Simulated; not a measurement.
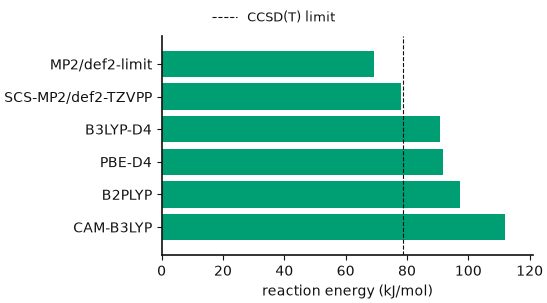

Electronic reaction energy of ZrCl₃F ([F][Zr]([Cl])([Cl])[Cl]) + C₃H₉N (CC(C)N) → C₃H₈Cl₃NZr (CC(C)[NH][Zr]([Cl])([Cl])[Cl]) + HF (F) (SMILES in brackets) at several levels (functionals in def2-TZVPP unless a basis is named), isolated molecules at PBE0-D4 triple-zeta geometries, minima by their frequencies, no zero-point or thermal terms. The line is frozen-core CCSD(T) at the basis limit (MP2 extrapolated from triple and quadruple zeta, plus CCSD(T) less MP2 in a smaller set). B2PLYP holds a correlation term that converges slowly with the basis, so part of the distance to the limit is basis error. No dispersion term is added to B2PLYP and CAM-B3LYP. The distance of SCS-MP2/def2-TZVPP to the limit includes basis error. Core potentials past Kr.

Q: What range do the values span, the line included?

A: From 69.3 kJ/mol (MP2/def2-limit) to 112.1 kJ/mol (CAM-B3LYP).

Q: Give the values.

A:
| level | kJ/mol | less CCSD(T) limit |
| --- | --- | --- |
| MP2/def2-limit | 69.3 | −9.3 |
| SCS-MP2/def2-TZVPP | 78.1 | −0.6 |
| B3LYP-D4 | 90.8 | 12.1 |
| PBE-D4 | 91.8 | 13.2 |
| B2PLYP | 97.4 | 18.8 |
| CAM-B3LYP | 112.1 | 33.5 |
| CCSD(T) limit | 78.7 | 0.0 |

Note: outer-core shells are correlated without core-valence functions, which makes the correlated values less sure; one conformer of each flexible molecule.
